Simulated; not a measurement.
# Dielectric screening across 16 layers of MgO(110)

16 layers of MgO(110) in a weak electric field along the normal (PBE in the unnamed code), with the atoms held in place. The curve is the change of the local field over that of the applied one, averaged over planes and then over 1.5 Å along z; ticks mark the 16 atomic layers.

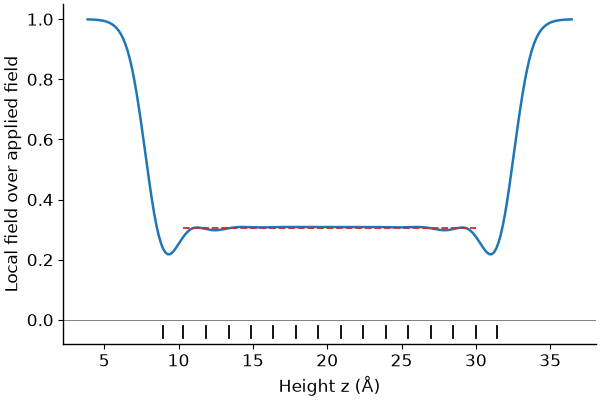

At the edges of the plot the field comes close to the applied one. In the middle it averages 0.31 of the applied field (dashed), whose inverse, about 3.3, is a rough figure for the permittivity of the interior across the layers, from the electrons alone since the atoms are held.

Values given without a source come from calculations.

Measured cost of this study's runs, whether or not they are used above (unnamed code, SCF, PBE, MgO, 32 atoms, k-mesh 10×6×1, cutoff 420 eV): 2 runs, 54 to 55 s each, on 8 threads of Arm Neoverse V2, shared host.
